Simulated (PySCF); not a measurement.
**HO2 (hydroperoxy) at UCCSD(T)/def2-TZVPPD**

What is the vertical electron affinity of HO2 (hydroperoxy) at UCCSD(T)/def2-TZVPPD? The job is set up through a Python script.

Program for the calculation: PySCF 2.14.0.

2 further runs of the same task are left out: 2 set aside as unsound or not needed. Runs told in other sessions of the task aren't counted.

### Step 1. The molecule

The species is HO2 (3 atoms), meant as a doublet with charge 0. SMILES: `[O]O`. The shape is that of a GFN2-xTB optimisation.

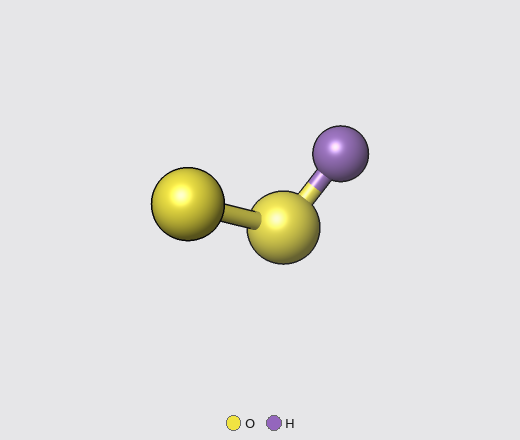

Viewed from a chosen angle; oxygen yellow, hydrogen purple.

### Step 2. The energy at UCCSD(T)/def2-TZVPPD

File job.py:

```python
from pyscf import gto, scf, cc

system = gto.Mole()
system.atom = '''
O     -0.692509     1.790534    -0.177956
O     -0.453175    -0.654903    -0.318324
H      1.145684    -1.135631     0.496280
'''
system.max_memory = 1860
system.verbose = 3
system.unit = 'bohr'
system.basis = 'def2-tzvppd'
system.spin = 1
system.build()

calc0 = scf.UHF(system)
calc0.conv_tol = 1e-10
calc0.kernel()
if not calc0.converged:
    calc0 = calc0.newton().run(calc0.mo_coeff, calc0.mo_occ)

mycc = cc.CCSD(calc0, frozen=2)
mycc.kernel()
e_t = mycc.ccsd_t()
e_tot = mycc.e_tot + e_t
print('E = %.10f Eh' % e_tot)
```

Run with:

```sh
OMP_NUM_THREADS=1 python job.py
```

The log of the run:

```text
converged SCF energy = -150.245380199199  <S^2> = 0.76311301  2S+1 = 2.0130703
E(UCCSD) = -150.7045833439129  E_corr = -0.4592031447141895
UCCSD(T) correction = -0.0171891894136101
E = -150.7217725333 Eh
```

Wall time 2 min (1 thread of Arm Neoverse V2, shared host); peak memory 3.7 GiB.

### Step 3. The singlet anion

File job.py:

```python
from pyscf import gto, scf, cc

mol = gto.Mole()
mol.atom = 'O -0.366460 0.947510 -0.094170; O -0.239810 -0.346560 -0.168450; H 0.606270 -0.600950 0.262620'
mol.verbose = 3
mol.charge = -1
mol.max_memory = 1860
mol.basis = 'def2-tzvppd'
mol.build()

mf = scf.RHF(mol)
mf.conv_tol = 1e-10
mf.kernel()
if not mf.converged:
    mf = mf.newton().run(mf.mo_coeff, mf.mo_occ)

mycc = cc.CCSD(mf, frozen=2)
mycc.kernel()
e_t = mycc.ccsd_t()
energy = mycc.e_tot + e_t
print(f'total energy: {energy:.8f} hartree')
```

Run with:

```sh
OMP_NUM_THREADS=1 python job.py
```

The log of the run:

```text
converged SCF energy = -150.209337483058
E(CCSD) = -150.7134387924268  E_corr = -0.504101309369265
CCSD(T) correction = -0.0197068190532398
total energy: -150.73314561 hartree
```

Run time: 29 s. Hardware: 1 thread of Arm Neoverse V2, shared host; peak memory 0.56 GiB.

### Step 4. Results

Level: UCCSD(T)/def2-TZVPPD, 2 core orbitals frozen.

| quantity | value |
| --- | --- |
| doublet HO2: total energy | -150.72177 Eh |
| doublet HO2: dipole moment (Hartree–Fock density) | 2.03 D |
| doublet HO2: HOMO energy (Hartree–Fock orbitals) (highest over α and β) | -13.04 eV |
| doublet HO2: LUMO energy (Hartree–Fock orbitals) (lowest over α and β) | 1.85 eV |
| doublet HO2: correlation energy (2 core orbitals frozen) | -476.4 mEh |
| doublet HO2: (T) correction | -17.19 mEh |
| doublet HO2: ⟨S²⟩ of the reference determinant | 0.763 |
| doublet HO2: T1 diagnostic | 0.032 |
| singlet anion: total energy | -150.73315 Eh |
| singlet anion: HOMO energy (Hartree–Fock orbitals) | -1.75 eV |
| singlet anion: LUMO energy (Hartree–Fock orbitals) | 6.24 eV |
| singlet anion: HOMO–LUMO gap (to an unbound level, set by the basis) | 7.99 eV |
| singlet anion: correlation energy (2 core orbitals frozen) | -523.8 mEh |
| singlet anion: (T) correction | -19.71 mEh |
| singlet anion: T1 diagnostic | 0.021 |
| vertical electron affinity (to the singlet anion) | 0.309 eV |

In words: At fixed nuclei the extra electron is bound by 0.31 eV (7.1 kcal/mol). Mulliken charges (doublet HO2) of the mean-field density run from -0.17 on O2 to +0.25 on H3; in a basis this large or diffuse they mean little. The triples (doublet HO2) make up 3.6 % of the correlation energy. The T1 diagnostic (singlet anion) of 0.021 is above the customary mark for such species, so a single reference may not serve. Mulliken charges (singlet anion) of the mean-field density run from -0.86 on O1 to +0.13 on H3; in a basis this large or diffuse they mean little. The triples (singlet anion) make up 3.8 % of the correlation energy.
